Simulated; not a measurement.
# Gap series from Mg(0001) / 3.5 Å vacuum / Mg(0001)

Aim: how fast does the conductance fall with the vacuum gap, starting from Mg(0001) / 3.5 Å vacuum / Mg(0001)?

Method: plane-wave DFT, r2SCAN, PAW files; density and current solved under bias between two reservoirs (Landauer), atoms on ideal sites.

### Step 1. The structure

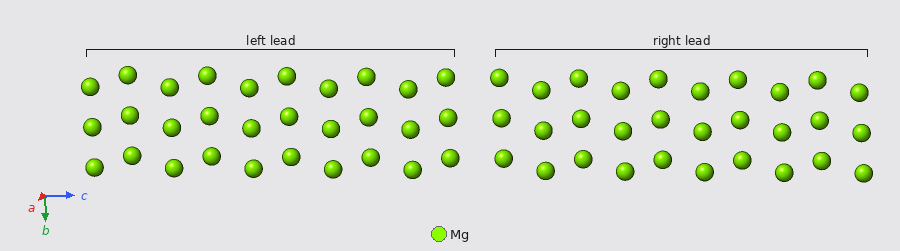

The cell as given, from the side, with the c axis across the page (magnesium green). 1×3×1 cells are drawn.

The cell holds 20 atoms: 20 Mg. Cell: a = 3.209 Å, b = 3.209 Å, c = 64.393 Å, α = 90.0°, β = 90.0°, γ = 120.0°. It derives from Mg. Regions: left lead, 10 atoms (10 Mg); right lead, 10 atoms (10 Mg). Vacuum lies along c.

### Step 2. Gap of 3.5 Å

The density is solved on a 7×7 mesh with one point along the slab's normal, since vacuum closes the cell; the transmission takes a finer 16×16 mesh, because tunnelling weighs small parts of the zone. The current is taken at 300 K, and the energy step of 0.036 eV resolves that Fermi function; the density is filled with the wider smearing of 0.1 eV, which the coarser mesh needs. The outer part of each lead acts as a reservoir.

File input.yaml:

```yaml
crystal:
  lattice:
    - [3.20927, 0.0, 0.0]
    - [-1.604635, 2.7793093476, 0.0]
    - [0.0, 0.0, 64.39297]
  atoms:
    - { symbol: Mg, position: [0.3333333333, 0.6666666667, 0.1087075188] }
    - { symbol: Mg, position: [0.6666666667, 0.3333333333, 0.1491648079] }
    - { symbol: Mg, position: [0.3333333333, 0.6666666667, 0.1896220969] }
    - { symbol: Mg, position: [0.6666666667, 0.3333333333, 0.230079386] }
    - { symbol: Mg, position: [0.3333333333, 0.6666666667, 0.270536675] }
    - { symbol: Mg, position: [0.6666666667, 0.3333333333, 0.3109939641] }
    - { symbol: Mg, position: [0.3333333333, 0.6666666667, 0.3514512531] }
    - { symbol: Mg, position: [0.6666666667, 0.3333333333, 0.3919085422] }
    - { symbol: Mg, position: [0.3333333333, 0.6666666667, 0.4323658312] }
    - { symbol: Mg, position: [0.6666666667, 0.3333333333, 0.4728231203] }
    - { symbol: Mg, position: [0.6666666667, 0.3333333333, 0.5271768797] }
    - { symbol: Mg, position: [0.3333333333, 0.6666666667, 0.5676341688] }
    - { symbol: Mg, position: [0.6666666667, 0.3333333333, 0.6080914578] }
    - { symbol: Mg, position: [0.3333333333, 0.6666666667, 0.6485487469] }
    - { symbol: Mg, position: [0.6666666667, 0.3333333333, 0.6890060359] }
    - { symbol: Mg, position: [0.3333333333, 0.6666666667, 0.729463325] }
    - { symbol: Mg, position: [0.6666666667, 0.3333333333, 0.769920614] }
    - { symbol: Mg, position: [0.3333333333, 0.6666666667, 0.8103779031] }
    - { symbol: Mg, position: [0.6666666667, 0.3333333333, 0.8508351921] }
    - { symbol: Mg, position: [0.3333333333, 0.6666666667, 0.8912924812] }
kpoints:
  mp_grid: { grid: [7, 7, 1] }
hamiltonian:
  xc: r2scan
scf:
  occupations: { method: fermi_dirac, width: 0.1 }
  max_iter: 80
output:
  current_voltage:
    leads: [[4, 6], [14, 16]]
    bias: [0.25, 0.5, 1.0]
    kmesh: [16, 16]
    de: 0.036
    electrode_ends: [9, 10]
  write_potential: true
  write_density: true
  volumetric_format: npy
  elf: true
```

Started as:

```console
$ dft run input.yaml --threads 8 --pin off --max-ram 14336MiB --backend cpu --events-out ev --progress --plain --runs-dir out
```

Numbers of over 12 decimals in the logs are rounded to 6 here.

The log of the run:

```text
Engine: dft, aarch64-unknown-linux-gnu
Pseudopotentials: kind: paw
Pseudopotential: Mg, paw, valence charge 10, recommended cutoff 500 eV (meta_gga), Mg.paw
Functional definition: r2SCAN
  parameter k0 = 0.174
  parameter k1 = 0.065
  parameter a1 = 4.9479
  exchange = r2scan_x(k0 = k0, k1 = k1, a1 = a1)
  correlation = r2scan_c
Crystal: 20 atoms, lattice volume = 574.357 Å³
Basis set: ecut = 500 eV, 14533 PW (Γ), exchange–correlation on 96×96×1920 points (64 copies of the dense FFT grid, shifted against one another)
Bands: 120, of which v1, the nominal top of the filled ones, is band 100 counted from 1 (99 counted from 0)
Symmetry: 12 space group operations
Space group: P-6m2 (ITA 187), of the structure as read, at distance tolerance 8.3e-5 Å
k-points: 8 of 49 (time reversal used)
Non-local potential: Mg, projectors of the file, l = 0: 3, l = 1: 2, l = 2: 1
PAW form: soft (Blöchl's): semilocal exchange-correlation on the pseudo side does not see the compensation charge
PAW frozen core: Mg, regenerated for the run's functional (the file was generated under x = pbe(κ = 0.804, μ = 0.219515), c = pbe(β = 0.066725))
PAW one-centre angular grid: Mg, 302 points (default); XC on 224 Gauss nodes
Initial density: superposition of atomic densities (neutral atoms: chi_scale 0, normalization atom), corrected by the library's trained network
Initial wavefunctions: pseudopotential atomic-orbital guess
Functional: x = r2scan, c = r2scan; τ floored in thin density (d = 2e-4 eV/Å³)
SCF iter   1: F=—  HF=-38527.152101 eV  |F-HF|=—  |Δ(HF+E_count)|=         —  Δρ=6.64e-3  dr2=3.41e0  dr2_τ=5.43e-3  ethr=1.77e-3  ⟨swp⟩=10.2  Hψ=4239  notcnv=0  defer=24
preconditioner: auto → LDOS  [metal: Δε(μ)=0.036 eV  Ē_g=5.360 eV  σ=0.100 eV  W_gap=0.09  n_scr=88 (ndim 8)  ℏωp=9.8 eV  f_vac=0.162  D(μ)=8.59/eV (n_scr^D=32)  β→1.0]
SCF iter   2: F=—  HF=-38527.225397 eV  |F-HF|=—  |Δ(HF+E_count)|=   7.33e-2  Δρ=2.76e-3  dr2=6.65e-2  dr2_τ=4.55e-4  ethr=1.71e-3  ⟨swp⟩=2.2  Hψ=1203  notcnv=0  defer=25
SCF iter   3: F=—  HF=-38527.201262 eV  |F-HF|=—  |Δ(HF+E_count)|=   2.41e-2  Δρ=9.44e-4  dr2=4.16e-3  dr2_τ=5.65e-5  ethr=3.33e-5  ⟨swp⟩=2.0  Hψ=1870  notcnv=0  defer=25
SCF iter   4: F=—  HF=-38527.199213 eV  |F-HF|=—  |Δ(HF+E_count)|=   2.05e-3  Δρ=1.03e-4  dr2=2.72e-4  dr2_τ=6.63e-7  ethr=2.08e-6  ⟨swp⟩=2.0  Hψ=1737  notcnv=0  defer=25
SCF iter   5: F=—  HF=-38527.199243 eV  |F-HF|=—  |Δ(HF+E_count)|=   2.97e-5  Δρ=1.49e-5  dr2=4.75e-6  dr2_τ=1.25e-8  ethr=1.36e-7  ⟨swp⟩=2.0  Hψ=1060  notcnv=0  defer=25
SCF iter   6: F=—  HF=-38527.199332 eV  |F-HF|=—  |Δ(HF+E_count)|=   8.96e-5  Δρ=4.36e-6  dr2=2.77e-7  dr2_τ=7.67e-10  ethr=2.37e-9  ⟨swp⟩=2.0  Hψ=1147  notcnv=0  defer=25
SCF iter   7: F=-38527.199333 eV  HF=-38527.199333 eV  |F-HF|=4.87e-10  |Δ(HF+E_count)|=   2.23e-7  Δρ=1.08e-6  dr2=2.05e-8  dr2_τ=8.16e-11  ethr=5.00e-11  ⟨swp⟩=13.8  Hψ=3234  notcnv=0
SCF 1 converged in 7 iterations: F = -38527.199333 eV  dr2 = 2.05e-8
  greatest PAW one-centre occupation: 1.000 electrons in one spin orbital (limit 2), on the Mg atom at site 11 (counted from 0), in its partial waves of l = 0
bias +0 V, iteration  1: dr2 7.56e-3 eV, mean Fermi level 3.8957 eV
bias +0 V, iteration  2: dr2 3.74e-4 eV, mean Fermi level 3.8991 eV
bias +0 V, iteration  3: dr2 4.66e-6 eV, mean Fermi level 3.8996 eV
bias +0 V, iteration  4: dr2 1.68e-7 eV, mean Fermi level 3.8997 eV
bias +0 V, iteration  5: dr2 1.42e-8 eV, mean Fermi level 3.8997 eV
bias +0.25 V, iteration  1: dr2 7.01e0 eV, mean Fermi level 3.8886 eV
bias +0.25 V, iteration  2: dr2 2.21e-1 eV, mean Fermi level 3.8991 eV
bias +0.25 V, iteration  3: dr2 4.96e-4 eV, mean Fermi level 3.8991 eV
bias +0.25 V, iteration  4: dr2 5.66e-6 eV, mean Fermi level 3.8993 eV
bias +0.25 V, iteration  5: dr2 6.36e-7 eV, mean Fermi level 3.8993 eV
bias +0.25 V, iteration  6: dr2 2.69e-8 eV, mean Fermi level 3.8993 eV
bias +0.5 V, iteration  1: dr2 6.57e0 eV, mean Fermi level 3.8793 eV
bias +0.5 V, iteration  2: dr2 2.25e-1 eV, mean Fermi level 3.8946 eV
bias +0.5 V, iteration  3: dr2 8.80e-3 eV, mean Fermi level 3.8938 eV
bias +0.5 V, iteration  4: dr2 7.47e-5 eV, mean Fermi level 3.8943 eV
bias +0.5 V, iteration  5: dr2 5.89e-6 eV, mean Fermi level 3.8942 eV
bias +0.5 V, iteration  6: dr2 1.78e-6 eV, mean Fermi level 3.8942 eV
bias +0.5 V, iteration  7: dr2 1.85e-7 eV, mean Fermi level 3.8942 eV
bias +0.5 V, iteration  8: dr2 9.46e-9 eV, mean Fermi level 3.8942 eV
bias +1 V, iteration  1: dr2 2.27e1 eV, mean Fermi level 3.8199 eV
bias +1 V, iteration  2: dr2 1.80e0 eV, mean Fermi level 3.8692 eV
bias +1 V, iteration  3: dr2 3.77e-1 eV, mean Fermi level 3.8685 eV
bias +1 V, iteration  4: dr2 2.40e-2 eV, mean Fermi level 3.8691 eV
bias +1 V, iteration  5: dr2 2.90e-3 eV, mean Fermi level 3.8682 eV
bias +1 V, iteration  6: dr2 1.27e-4 eV, mean Fermi level 3.8681 eV
bias +1 V, iteration  7: dr2 1.18e-5 eV, mean Fermi level 3.8681 eV
bias +1 V, iteration  8: dr2 1.92e-6 eV, mean Fermi level 3.8680 eV
bias +1 V, iteration  9: dr2 1.17e-7 eV, mean Fermi level 3.8680 eV
bias +1 V, iteration 10: dr2 1.09e-8 eV, mean Fermi level 3.8680 eV
transmission: 105 of 1050 steps passed
transmission: 210 of 1050 steps passed
[...]
transmission: 1050 of 1050 steps passed
WARN: The output density's exchange-correlation potential varies sharply where the density is thin. Do not read a vacuum level from v_tot or v_xc, or from such a field of the output density. On a cell that repeats whose density bears no net charge and no dipole along the vacuum's axis use v_es (v_loc + v_h of the components); under efield.dipole_correction with no amplitude use v_es + v_field, which holds any externa [...]
SCF converged after 7 iterations
Free energy (F): -38527.199333 eV
Harris-Foulkes:  -38527.199333 eV  (|F-HF|=4.87e-10)
Internal energy: -38526.918477 eV  (E = F + TS)
E sigma→0 (E₀):  -38527.058905 eV
Entropy (-TS):   -0.280856 eV (-14.043 meV/atom)
Fermi energy:    3.899895 eV
--- Per-component energies (eV) ---
  E_band       = -7814.112478
  E_kinetic    = 1480.956077
  E_local      = -160357.039207  (includes V_loc(G=0)·N_el)
  E_nonlocal   = 1918.344247
  E_hartree    = 75363.097904
  E_xc         = -523.660232
  E_vxc        = -760.922160  (∫ρ·V_xc dr)
  E_paw        = -5927.465360  (= ΣΔE_a)
  E_vpaw       = -871.749368  (= ΣTr[D̂ρ^β])
  E_aug_tail   = -0.000028  (compensation charges beyond the density's cutoff)
  E_vtau       = 50.133811  (kinetic-family band-sum trace: ∫τ·v_τ [+ j·A + Jᵃ·Aᵃ] dr)
  E_ewald      = 49519.372287
  E_core_change = -0.524163  (= ΣΔE_core)
  E_smearing   = -0.280856  (= −TS)
  E_closure    = 0.000000  (closes the sum)
  Σ components = -38527.199333   (vs F -38527.199333, Δ=0.00e0)
--- Band table (eV; the first three rows and the last of 8) ---
  k-point 0: bands = [... 96 lower, 0.4681, 0.8057, 1.3800, 1.8801, 2.1341, 2.7291, 3.4893, 3.9246, ... 16 higher]
  k-point 1: bands = [... 96 lower, 0.8776, 1.2124, 1.7851, 2.2854, 2.5326, 3.1275, 3.8836, 4.3159, ... 16 higher]
  k-point 2: bands = [... 96 lower, 2.0888, 2.4134, 2.9798, 3.4651, 3.7194, 4.2791, 4.9646, 5.3830, ... 16 higher]
  k-point 7: bands = [... 96 lower, 4.1672, 4.1779, 4.1801, 4.2532, 4.2569, 4.3286, 4.3343, 4.3758, ... 16 higher]
--- Current–voltage curve ---
  leads      : [4, 6] from 7.00 to 30.45 and [14, 16] from 33.95 to 57.39 Å, reservoirs outside 21.92 and 42.47
  electrodes : end at 30.45 and 33.95 Å
  density    : 160 bands, filled at a thermal energy of 1.000e-1 eV; current at 300 K
  bias (V)   current (A)   every other point   every other energy   edges, levels   drop (V)   electrons moved   misfit (meV)   iterations
        +0      0.0000e0            0.0000e0             0.0000e0        0.0000e0     +0.000            0.00e0           26.2   5
     +0.25     1.0695e-5           1.1199e-5            1.0703e-5       4.5588e-9     +0.088           1.28e-3           73.5   6
      +0.5     1.9894e-5           1.9682e-5            1.9893e-5       1.1814e-7     +0.185           2.80e-3          118.4   8
        +1     3.2865e-5           3.2793e-5            3.2868e-5       5.0738e-8     +0.411           6.25e-3          204.4   10
  At 0 V the conductance is 4.6233e-5 S, 5.1834e14 S/m².
```

Run time: 5 min. Hardware: 8 threads of Arm Neoverse V1, shared host; peak memory 5.6 GiB.

Numbers from this step:

```yaml
free_energy: -38527.1993 eV
energy_at_zero_smearing: -38527.0589 eV
fermi_energy: 3.900 eV
conductance_at_0_v: 5.18e14 S/m²
conductance_at_0_v_per_cell: 0.5967 G₀
current_at_0p25_v: 1.07e-5 A
voltage_drop_at_0p25_v: 0.08790 V
current_at_0p5_v: 1.99e-5 A
voltage_drop_at_0p5_v: 0.1854 V
current_at_1_v: 3.29e-5 A
voltage_drop_at_1_v: 0.4111 V
cell_area: 8.920 Å²
i_v_at_the_lowest_positive_bias_per_cell: 0.5521 G₀
```

Cell area 8.920 Å². Table of current through one cell, I by bias:

```
bias (V)  current through one cell, I (μA)
   0.000                                 0
   0.250                              10.7
   0.500                              19.9
   1.000                              32.9
```

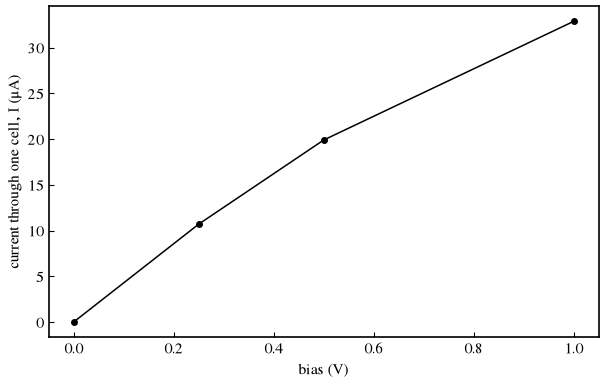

Current through one cell, I against bias.

Curves for up to five of the biases; the window between the two Fermi levels is ±V/2. Table of transmission per spin, zone mean by energy, zero at the mean Fermi level; read off at these points:

```
energy (eV)    0 V  0.25 V  0.5 V    1 V
      -0.72      -       -      -  0.447
      -0.60      -       -      -  0.429
      -0.40      -       -  0.418  0.397
      -0.20  0.580   0.564  0.503  0.402
      -0.14  0.605   0.562  0.521  0.399
      -0.07  0.580   0.570  0.556  0.387
      -0.04  0.588   0.580  0.550  0.397
       0.00  0.596   0.561  0.503  0.384
       0.04  0.611   0.523  0.501  0.404
       0.14  0.583   0.556  0.486  0.446
       0.20  0.600   0.594  0.546  0.425
       0.29      -   0.655  0.535  0.382
       0.40      -       -  0.629  0.520
       0.60      -       -      -  0.648
```

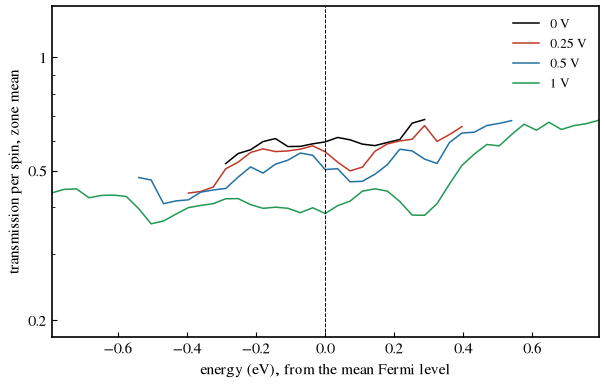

Transmission per spin, zone mean, plotted against energy.

The open channels of the leads at 0 V, zone mean by energy, zero at the Fermi level:

```
energy (eV)  channels left  channels right
     -0.288          0.777           0.777
     -0.252          0.824           0.824
     -0.216          0.824           0.824
     -0.180          0.918           0.918
     -0.144          0.918           0.918
     -0.108          0.871           0.871
     -0.072          0.824           0.824
     -0.036          0.824           0.824
      0.000          0.824           0.824
      0.036          0.848           0.848
      0.072          0.895           0.895
      0.108          0.895           0.895
      0.144          0.871           0.871
      0.180          0.871           0.871
      0.216          0.918           0.918
      0.252           1.01            1.01
      0.288           1.01            1.01
```

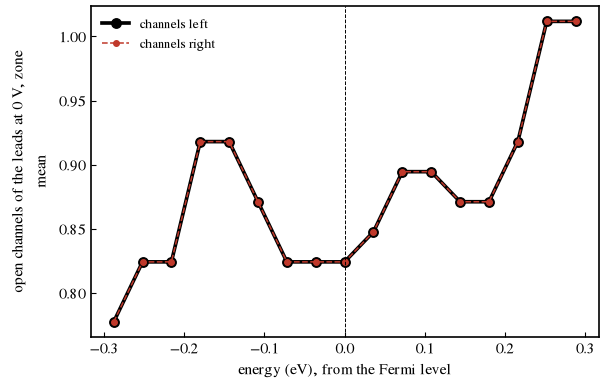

Open channels of the leads at 0 V, zone mean against energy.

Hartree potential energy less that at 0 V, planar mean against z:

```
z (Å)  0.25 V (eV)  0.5 V (eV)  1 V (eV)
    5        0.116       0.216     0.421
   10        0.120       0.233     0.448
   15       0.0971       0.189     0.368
   20       0.0587       0.122     0.267
   25       0.0304      0.0825     0.216
   30       0.0122      0.0289    0.0996
   35      -0.0151     -0.0344   -0.0678
   40      -0.0183     -0.0275   -0.0631
   45      -0.0617      -0.128    -0.275
   50       -0.104      -0.209    -0.438
   55       -0.121      -0.245    -0.515
   60       -0.114      -0.221    -0.443
```

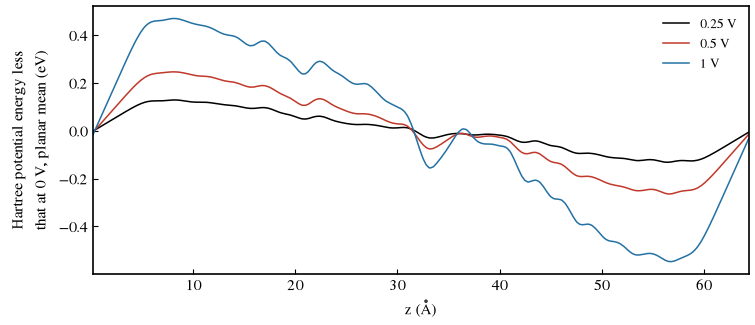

Hartree potential energy less that at 0 V, planar mean, plotted against z.

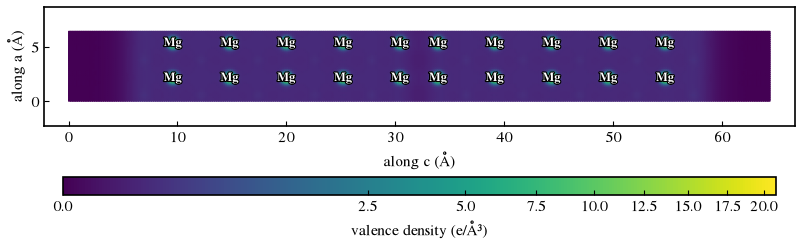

Valence density in the ca plane at fractional y = 0.333, with atoms of Mg within 0.2 Å of it. It is the smooth field of the valence electrons, not physical close to the nuclei. The colour scale is stretched toward low values.

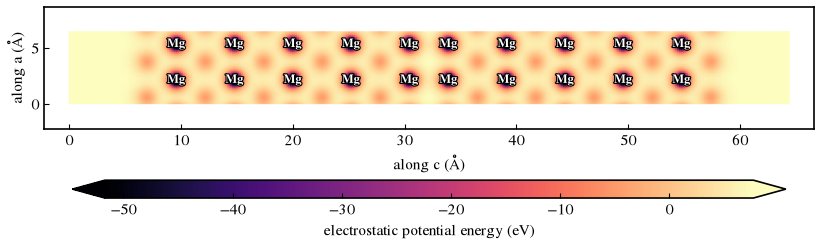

Electrostatic potential energy in the ca plane at fractional y = 0.333, with atoms of Mg within 0.2 Å of it. With pseudopotentials it is smooth inside the atoms' cores, unlike the true potential.

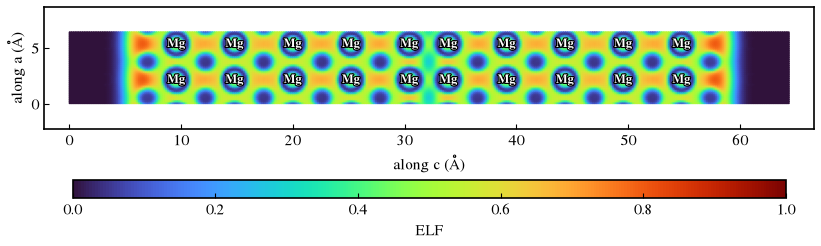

ELF in the ca plane at fractional y = 0.333, with atoms of Mg within 0.2 Å of it. It is the smooth field of the valence electrons, not physical close to the nuclei.

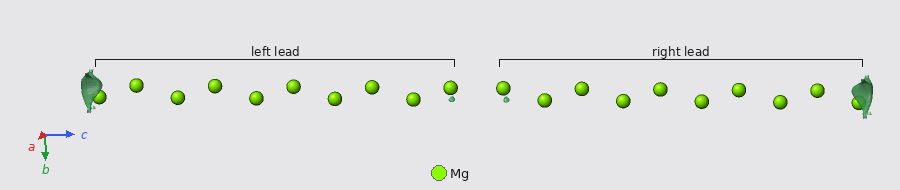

Surface of ELF = 0.72.

I/V at 0.25 V is 0.5521 G0 per cell.

By hand: at 1 V the transmission averages 0.423 per spin between −V/2 and V/2, so I ≈ G0 T V = 7.748×10⁻⁵ S × 0.423 × 1 V = 3.3e-5 A, against 3.3e-5 A from the program's sum.

(Part 1 of 2 ends here.)

[Logs are printed without paths, hosts, clocks, repeated set-up lines and the standing remarks that a program may print on its own settings, such as how far it seeks lower states.]

[Hosts, paths, dates, database ids (printed as entryN), source tags and the programs' standing remarks are cut or masked in the printed files.]
